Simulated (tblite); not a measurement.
Geometry relaxation, with input and output: GeSiOF$_{4}$

The run: geometry relaxation of GeSiOF$_{4}$, SMILES [F][Ge][O][Si](F)(F)F. Method and program: GFN2-xTB geometry optimisation, gas phase (tblite 0.8.0).

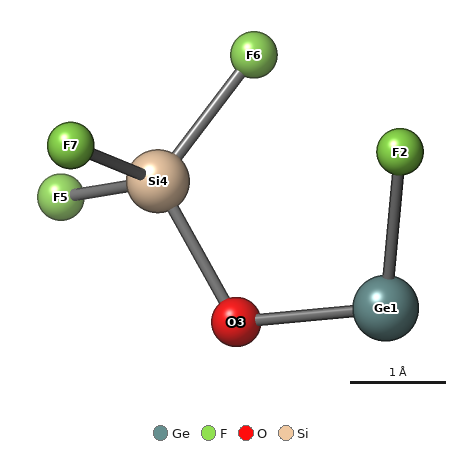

Fig. 1: The structure as given in the input (ball-and-stick view, seen at a tilt; atoms are numbered from 1 in the order of the input). Sticks mark near contacts. Bond lengths as drawn: F–Ge 1.75 Å, F–Si 1.69 to 1.71 Å, Ge–O 1.77 Å and O–Si 1.71 Å.

Input:
```
{"job": {"kind": "relax", "xc": "GFN2-xTB", "basis": "xTB"}, "charge": 0, "multiplicity": 1}
Ge     2.162441    -0.248983    -0.019476
F      1.734165     1.452236    -0.021045
O      0.662711    -1.185898     0.122166
Si    -0.755588    -0.246068     0.002496
F     -1.985658    -1.280575    -0.587175
F     -0.630695     1.069651    -1.053879
F     -1.199990     0.404430     1.512543
```

The first line tells a small driver script what to run in tblite; the rest is the geometry in Å.

Hardware: 1 CPU thread, shared host.

Launch command:
```bash
OMP_NUM_THREADS=1 python <driver script> task.json out
```

What the program printed:
```
step      E/eV     max force
  0    -734.04810    3.987
  1    -734.66838    2.569
  2    -734.93433    2.679
  3    -735.09006    0.742
  4    -735.11012    0.631
  5    -735.12998    0.457
  6    -735.14923    0.506
  7    -735.17267    0.507
  8    -735.19088    0.534
  9    -735.21313    0.505
 10    -735.22759    0.416
 11    -735.23898    0.336
 12    -735.24967    0.482
 13    -735.26231    0.549
 14    -735.27979    0.482
 15    -735.29604    0.375
 16    -735.30513    0.308
 17    -735.31274    0.274
 18    -735.32371    0.351
 19    -735.33673    0.340
 20    -735.34483    0.286
 21    -735.34864    0.153
 22    -735.35043    0.091
 23    -735.35113    0.089
 24    -735.35193    0.083
 25    -735.35278    0.095
 26    -735.35349    0.083
 27    -735.35396    0.068
 28    -735.35422    0.046
 29    -735.35452    0.046
 30    -735.35486    0.048
 31    -735.35510    0.037
 32    -735.35520    0.018
 33    -735.35522    0.015
 34    -735.35525    0.015
 35    -735.35527    0.017
 36    -735.35529    0.015
 37    -735.35530    0.008
```

Trajectory as extended XYZ (Å, eV, eV/Å), 14 of the 38 frames kept, from step=0 to step=37:
```
7
Properties=species:S:1:pos:R:3:forces:R:3 step=0 energy=-734.04810
Ge    2.1624   -0.2490   -0.0195    1.7920  -0.7960  -0.0720
F     1.7342    1.4522   -0.0210   -0.2840   0.6430   0.1130
O     0.6627   -1.1859    0.1222   -3.2970   2.2290  -0.2460
Si   -0.7556   -0.2461    0.0025   -0.8870  -0.3930   0.1350
F    -1.9857   -1.2806   -0.5872    2.2910   2.0010   1.0860
F    -0.6307    1.0697   -1.0539   -0.4110  -2.4550   1.7870
F    -1.2000    0.4044    1.5125    0.7960  -1.2280  -2.8040
7
Properties=species:S:1:pos:R:3:forces:R:3 step=3 energy=-735.09006
Ge    2.2133   -0.2799   -0.0206    0.0730  -0.2500   0.0290
F     1.7314    1.4674   -0.0155    0.1970  -0.1120   0.0800
O     0.5708   -1.0974    0.1117    0.1320   0.7240  -0.1000
Si   -0.7840   -0.2494    0.0062   -0.3160  -0.1530   0.0140
F    -1.9157   -1.2152   -0.5522    0.2720   0.3760   0.2020
F    -0.6516    0.9780   -0.9905   -0.3060  -0.3830   0.1400
F    -1.1768    0.3613    1.4164   -0.0530  -0.2010  -0.3660
7
Properties=species:S:1:pos:R:3:forces:R:3 step=6 energy=-735.14923
Ge    2.2255   -0.3041   -0.0177    0.2580   0.0200   0.0090
F     1.7541    1.4547   -0.0068    0.2370  -0.1470   0.0580
O     0.5910   -1.0292    0.1021    0.2040   0.0580  -0.0110
Si   -0.7961   -0.2559    0.0091    0.1660   0.1290   0.0020
F    -1.9125   -1.1987   -0.5427   -0.3690  -0.3290  -0.1100
F    -0.6850    0.9504   -0.9873   -0.2460   0.2120  -0.3090
F    -1.1897    0.3476    1.3988   -0.2510   0.0570   0.3600
7
Properties=species:S:1:pos:R:3:forces:R:3 step=9 energy=-735.21313
Ge    2.2962   -0.3354   -0.0117    0.2690   0.1230   0.0000
F     1.8347    1.4116    0.0169    0.2880   0.0620   0.0210
O     0.6388   -0.9149    0.0858   -0.4300  -0.2620   0.0310
Si   -0.8104   -0.2488    0.0110   -0.2050   0.1640  -0.0910
F    -1.9426   -1.2102   -0.5326    0.2870  -0.0090   0.1850
F    -0.7818    0.9358   -1.0277   -0.1720   0.0600  -0.0400
F    -1.2475    0.3267    1.4139   -0.0360  -0.1380  -0.1070
7
Properties=species:S:1:pos:R:3:forces:R:3 step=11 energy=-735.23898
Ge    2.3432   -0.3394   -0.0091   -0.3030  -0.0670   0.0280
F     1.8907    1.3972    0.0286    0.2920   0.1650   0.0100
O     0.6332   -0.8872    0.0812   -0.1120  -0.0660  -0.0180
Si   -0.8245   -0.2323    0.0058   -0.0410   0.0200  -0.0610
F    -1.9424   -1.2226   -0.5185    0.2790   0.0110   0.1650
F    -0.8357    0.9386   -1.0517   -0.1200   0.0280   0.0650
F    -1.2771    0.3105    1.4193    0.0050  -0.0910  -0.1890
7
Properties=species:S:1:pos:R:3:forces:R:3 step=14 energy=-735.27979
Ge    2.3637   -0.3619    0.0006   -0.4530  -0.1620   0.0340
F     2.0387    1.4039    0.0502    0.1580   0.0990   0.0040
O     0.6127   -0.8488    0.0686    0.2870   0.2000  -0.0880
Si   -0.8431   -0.1991   -0.0132    0.1570  -0.0510  -0.0100
F    -1.9073   -1.2570   -0.4735   -0.1470  -0.3110  -0.1260
F    -0.9476    0.9536   -1.0827    0.0080   0.0560   0.0960
F    -1.3296    0.2741    1.4056   -0.0100   0.1690   0.0900
7
Properties=species:S:1:pos:R:3:forces:R:3 step=17 energy=-735.31274
Ge    2.3536   -0.4070    0.0153    0.1670   0.1190   0.0200
F     2.2094    1.4071    0.0762    0.0700  -0.1100  -0.0030
O     0.6250   -0.7511    0.0406   -0.2390   0.1070  -0.0800
Si   -0.8637   -0.1822   -0.0296   -0.2360  -0.1160   0.0480
F    -1.8822   -1.3127   -0.4403    0.0540  -0.1720  -0.1350
F    -1.0699    0.9575   -1.0984    0.0810  -0.0120   0.1310
F    -1.3848    0.2531    1.3919    0.1030   0.1840   0.0200
7
Properties=species:S:1:pos:R:3:forces:R:3 step=20 energy=-735.34483
Ge    2.3653   -0.4392    0.0365    0.0740   0.1680   0.0070
F     2.4109    1.3823    0.1053    0.0340  -0.1470  -0.0010
O     0.6107   -0.6019   -0.0102   -0.1380  -0.1160   0.0040
Si   -0.9273   -0.1912   -0.0369   -0.1680  -0.0420   0.0150
F    -1.8544   -1.4115   -0.4381    0.2350   0.1600   0.0280
F    -1.1904    0.9533   -1.0861   -0.0720  -0.0260   0.0310
F    -1.4274    0.2729    1.3853    0.0340   0.0040  -0.0860
7
Properties=species:S:1:pos:R:3:forces:R:3 step=23 energy=-735.35113
Ge    2.3657   -0.4346    0.0417   -0.0470  -0.0070  -0.0040
F     2.4688    1.3734    0.1120   -0.0230  -0.0380   0.0010
O     0.5957   -0.5903   -0.0193    0.0520   0.0010   0.0060
Si   -0.9442   -0.1859   -0.0417    0.0840   0.0200   0.0230
F    -1.8300   -1.4309   -0.4323    0.0240   0.0010  -0.0450
F    -1.2294    0.9578   -1.0852   -0.0720  -0.0190   0.0110
F    -1.4392    0.2753    1.3804   -0.0180   0.0410   0.0070
7
Properties=species:S:1:pos:R:3:forces:R:3 step=26 energy=-735.35349
Ge    2.3675   -0.4435    0.0469    0.0340  -0.0750  -0.0070
F     2.5299    1.3550    0.1225   -0.0400   0.0280   0.0030
O     0.5991   -0.5510   -0.0300   -0.0530   0.0400   0.0160
Si   -0.9494   -0.1791   -0.0428   -0.0050  -0.0040  -0.0030
F    -1.8066   -1.4462   -0.4310    0.0450   0.0090  -0.0230
F    -1.2920    0.9504   -1.0849   -0.0080  -0.0190   0.0130
F    -1.4610    0.2790    1.3749    0.0260   0.0220   0.0020
7
Properties=species:S:1:pos:R:3:forces:R:3 step=28 energy=-735.35422
Ge    2.3695   -0.4499    0.0474    0.0130  -0.0300  -0.0080
F     2.5358    1.3498    0.1247   -0.0240   0.0030   0.0020
O     0.6004   -0.5365   -0.0317   -0.0030  -0.0060   0.0250
Si   -0.9500   -0.1795   -0.0411   -0.0380   0.0250  -0.0040
F    -1.8008   -1.4483   -0.4355    0.0400  -0.0170  -0.0070
F    -1.3046    0.9455   -1.0824   -0.0120   0.0220  -0.0230
F    -1.4629    0.2838    1.3743    0.0240   0.0030   0.0150
7
Properties=species:S:1:pos:R:3:forces:R:3 step=31 energy=-735.35510
Ge    2.3695   -0.4564    0.0447   -0.0290   0.0230  -0.0050
F     2.5200    1.3472    0.1241   -0.0040  -0.0280   0.0010
O     0.5993   -0.5402   -0.0247    0.0280   0.0000   0.0130
Si   -0.9493   -0.1749   -0.0393    0.0110   0.0110  -0.0090
F    -1.7884   -1.4478   -0.4434   -0.0050  -0.0310   0.0050
F    -1.3081    0.9463   -1.0831   -0.0020   0.0270  -0.0140
F    -1.4558    0.2905    1.3773    0.0010  -0.0020   0.0090
7
Properties=species:S:1:pos:R:3:forces:R:3 step=34 energy=-735.35525
Ge    2.3671   -0.4556    0.0440    0.0040  -0.0040  -0.0030
F     2.5169    1.3462    0.1237   -0.0050  -0.0040   0.0010
O     0.5992   -0.5425   -0.0227   -0.0090   0.0110   0.0040
Si   -0.9489   -0.1740   -0.0400   -0.0030  -0.0030  -0.0070
F    -1.7863   -1.4494   -0.4436    0.0070   0.0050   0.0110
F    -1.3068    0.9488   -1.0835    0.0050   0.0000   0.0060
F    -1.4539    0.2913    1.3777    0.0010  -0.0060  -0.0110
7
Properties=species:S:1:pos:R:3:forces:R:3 step=37 energy=-735.35530
Ge    2.3674   -0.4574    0.0436    0.0010  -0.0020  -0.0030
F     2.5214    1.3435    0.1250   -0.0010   0.0010   0.0010
O     0.5993   -0.5356   -0.0225   -0.0030   0.0000  -0.0040
Si   -0.9499   -0.1734   -0.0416   -0.0030   0.0030   0.0020
F    -1.7838   -1.4520   -0.4414    0.0060   0.0030   0.0030
F    -1.3114    0.9494   -1.0836    0.0040  -0.0030   0.0000
F    -1.4555    0.2903    1.3762   -0.0050  -0.0010   0.0010
```

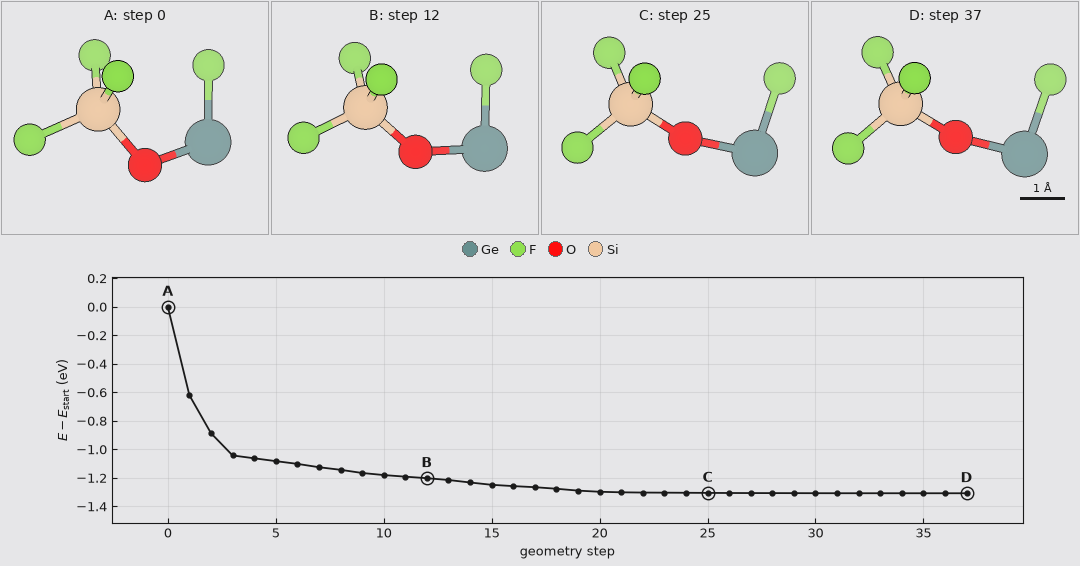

Fig. 2: Frames of the relaxation (ball-and-stick view, seen at a tilt) above the curves, on which the letters mark them (steps are counted from 0).

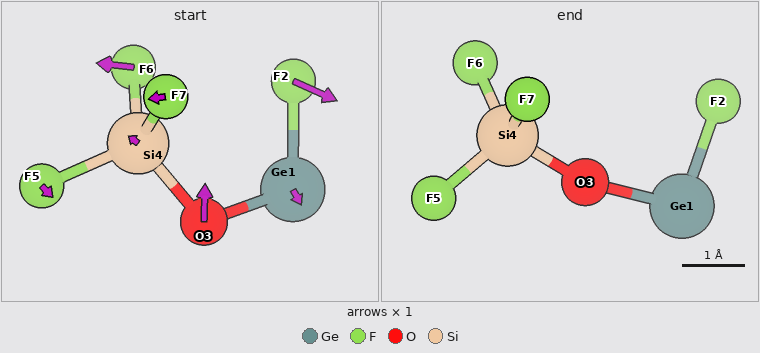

Fig. 3: Before (left) and after (right) the relaxation, at one scale (ball-and-stick view, seen at a tilt). The pink arrows give the displacements, at true length. The largest move after the best rigid fit is that of F2, 0.82 Å. Largest moves by element: F 0.82 Å, O 0.67 Å, Ge 0.31 Å, Si 0.22 Å. Among the contacts that change: Si4–F5 1.712 → 1.578 Å, Si4–F7 1.703 → 1.575 Å, Si4–F6 1.692 → 1.574 Å, O3–Si4 1.706 → 1.591 Å. Among the angles that change: Ge1–O3–Si4 114.0° → 164.2°, F2–Ge1–O3 107.8° → 97.5°, F5–Si4–F7 110.4° → 107.3°. Over 37 geometry steps the energy falls by 1.307 eV. The largest force component goes from 3.3 to 0.006 eV/Å. (Atoms are counted from 1 in the order of the input.)

Results in brief:

| quantity | value |
| --- | --- |
| outcome | converged |
| total energy | −735.3553 eV |
| wall time | 1.5 s |
| peak memory | 0.18 GiB |

Hardware: one thread of AMD EPYC 7R43. The machine was shared with other jobs.
